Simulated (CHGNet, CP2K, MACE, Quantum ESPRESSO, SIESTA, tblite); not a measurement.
**How strongly do the parts of h-BN/Zr2CO2 MXene heterobilayer (59 atoms) bind? Programs compared**

How much energy holds the two parts of h-BN/Zr2CO2 MXene heterobilayer (59 atoms) together at one geometry, and how far do cheaper bases, tight binding and learned potentials lie from plane waves?

Results are calculated, not measured.

### Step 1. The structure

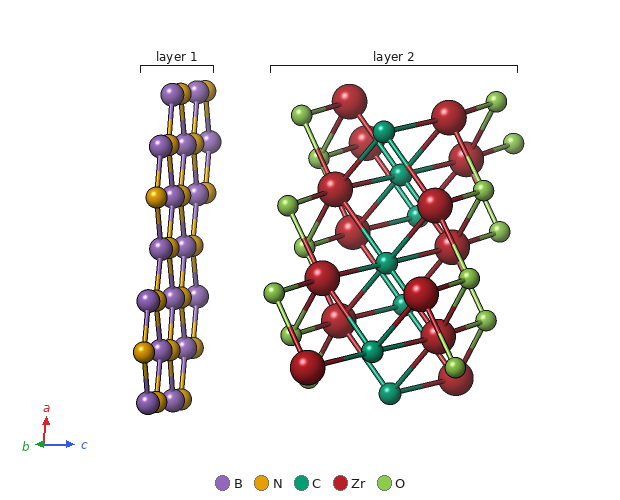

The cell (boron purple, nitrogen orange, carbon teal, zirconium red, oxygen green). Some periodic images of atoms are drawn too.

The cell holds 59 atoms (12 B, 12 N, 7 C, 14 Zr and 14 O), with edges of 8.72, 8.72 and 21.68 Å. Recipe: 12 cells of h-BN (a = 2.504 Å, strained +0.48 %) and 7 cells of Zr2CO2 MXene (a = 3.31 Å, -0.48 %) on one hexagonal cell, twist 10.89 deg; facing planes 3.08 Å apart; 14 Å of vacuum; displaced by a Gaussian of 0.01 Å. Regions: layer 1, 24 atoms; layer 2, 35 atoms.

### Step 2. The reference input

Quantum ESPRESSO 7.5: Kohn-Sham DFT, PBE+D3(BJ), SSSP efficiency 1.3.0 pseudopotentials, plane waves. Its input, pw.in, for the unchanged cell:

```
&control
  calculation = 'scf'
  pseudo_dir = './pseudo'
  outdir = './tmp'
  disk_io = 'none'
  tprnfor = .true.
/
&system
  ibrav = 0
  nat = 59
  ntyp = 5
  ecutwfc = 60
  ecutrho = 480
  nosym = .true.
  occupations = 'smearing'
  smearing = 'fd'
  degauss = 0.003675
  vdw_corr = 'dft-d3'
  dftd3_version = 4
  dftd3_threebody = .false.
/
&electrons
  conv_thr = 2.9e-07
  electron_maxstep = 100
  mixing_beta = 0.2
  mixing_mode = 'local-TF'
  diagonalization = 'david'
/
ATOMIC_SPECIES
B 10.810 B.upf
N 14.007 N.upf
C 12.011 C.upf
Zr 91.224 Zr.upf
O 15.999 O.upf
CELL_PARAMETERS angstrom
8.71580 0.00000 0.00000
-4.35790 7.54810 0.00000
0.00000 0.00000 21.68000
ATOMIC_POSITIONS crystal
B 0.16724 0.66643 0.32300
N 0.16616 0.50017 0.32382
B 0.33288 0.00068 0.32287
N 0.33176 0.83144 0.32209
[... 53 atom lines left out ...]
O 0.97374 0.50061 0.67679
O 0.93127 0.69163 0.46493
K_POINTS gamma
```

```console
$ OMP_NUM_THREADS=1 mpirun -np 2 pw.x -in pw.in > output.txt
```

The job ended after 15 min (2 MPI ranks of Arm Neoverse V1, shared host; peak memory 3.8 GiB; 30 min of CPU time).

It converged with an r.m.s. force component of 0.41 eV/Å.

### Step 3. The levels

Every level solves the same cells as single points, and levels with atom-centred bases add cells with ghost atoms. CPU time is summed over a level's finished runs, on a host shared with the other runs, so it is rough; the force column is the median over cells of the r.m.s. difference of force components from the reference.

| level | basis or training data | k-points | runs finished | CPU time | peak memory (GiB) | force difference (meV/Å) |
| --- | --- | --- | --- | --- | --- | --- |
| QE, PBE+D3(BJ) | plane waves, SSSP efficiency, 60/480 Ry | Γ | 3 of 3 | 54 min | 3.8 | reference |
| CP2K double zeta, BLYP+D3(BJ) | DZVP-MOLOPT-SR, GTH-BLYP potentials, 600 Ry | Γ | 5 of 5 | - | - | 89 |
| tblite GFN1-xTB | tight binding with its own dispersion term | Γ | 3 of 3 | - | - | 421 |
| CHGNet 0.3.0 | trained on PBE(+U) plane-wave data | - | 3 of 3 | - | - | 393 |
| MACE MP-0b3 medium | trained on PBE(+U) plane-wave data | - | 3 of 3 | - | - | 344 |

The reference's own r.m.s. force component runs from 254 to 565 meV/Å over these cells.

### Step 4. Interaction energy

Whole cell less its two parts, each frozen at its place in the whole and solved in the same cell at the same level, so that each level's energy zero cancels. The face is 65.79 Å²; the nearest atoms of the two parts stand 3.09 Å apart. Counterpoise: each part solved again with the other's basis functions left in place, without its atoms.

```tsv
level	interaction (eV)	per area (meV/Å²)	with counterpoise (meV/Å²)	pairwise dispersion term (meV/Å²)	the rest (meV/Å²)	net force on the upper part, outwards (eV/Å)
QE, PBE+D3(BJ)	-1.289	-19.6	-	-23.7	4.1	0.02
CP2K double zeta, BLYP+D3(BJ)	-2.358	-35.8	-34.5	-44.4	8.6	-2.56
tblite GFN1-xTB	0.501	7.6	-	-	-	-1.43
CHGNet 0.3.0	-0.107	-1.6	-	-	-	0.74
MACE MP-0b3 medium	-0.698	-10.6	-	-	-	1.72
```

The rest is the uncorrected interaction less the dispersion term. Worked for the reference: -33011.0251 eV for the whole, less -4372.0089 and -28637.7270 eV for the parts, leaves -1.2892 eV; over 65.79 Å² that is -19.6 meV/Å², or -0.31 J/m².

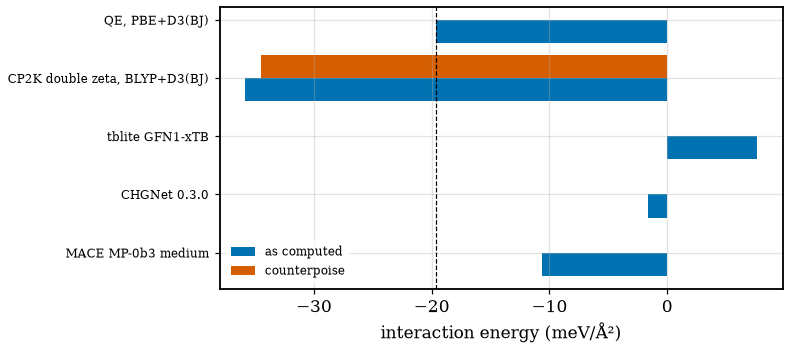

Interaction energy per area by level; the dashed line is the plane-wave reference.

### Step 5. Gaps

Highest filled to lowest empty Kohn-Sham level on the runs' k-points, in eV; a dash marks partly filled levels or a spacing under 0.15 eV.

```tsv
level	whole	lower part	upper part
QE, PBE+D3(BJ)	1.64	4.56	1.64
CP2K double zeta, BLYP+D3(BJ)	1.51	4.65	1.67
```

### Step 6. Findings

With plane waves (PBE+D3(BJ)) the parts bind by 19.6 meV/Å² at this geometry: the dispersion term gives -23.7 and the rest 4.1 meV/Å². Other functionals: CP2K double zeta, BLYP+D3(BJ) -35.8 (-34.5 with counterpoise) meV/Å². The learned potentials give -1.6 (CHGNet 0.3.0) and -10.6 (MACE MP-0b3 medium) meV/Å². They carry no dispersion term, so the fair yardstick is the reference without it, 4.1 meV/Å². MACE MP-0b3 medium lies over 10 meV/Å² from it.

tblite GFN1-xTB gives 7.6 meV/Å², the wrong sign. The gap of the whole cell runs from 1.51 to 1.64 eV over the DFT levels.

Caveats: The parts are frozen, so their deformation isn't counted. Without counterpoise, atom-centred bases tend to overbind, since each part borrows the other's functions; counterpoise can overcorrect a small basis. The parts also feel their periodic images across the vacuum, and no dipole correction is made. No level relaxed the geometry, so these aren't equilibrium binding energies. The reference samples only Γ, in a cell whose shortest periodic width is 8 Å. The reference isn't exact: its cutoffs and mesh weren't converged further here. The learned potentials mimic data converged in k, so the sampling error of the reference's coarse mesh counts against them here, while programs on the same mesh share it. Where levels are smeared, the DFT runs use Fermi–Dirac occupations at 580 K (0.05 eV), and energies are free energies.

[Logs are printed without paths, hosts, clocks, repeated set-up lines and the standing remarks that a program may print on its own settings, such as how far it seeks lower states.]

[Hosts, paths, dates, database ids (printed as entryN), source tags and the programs' standing remarks are cut or masked in the printed files.]
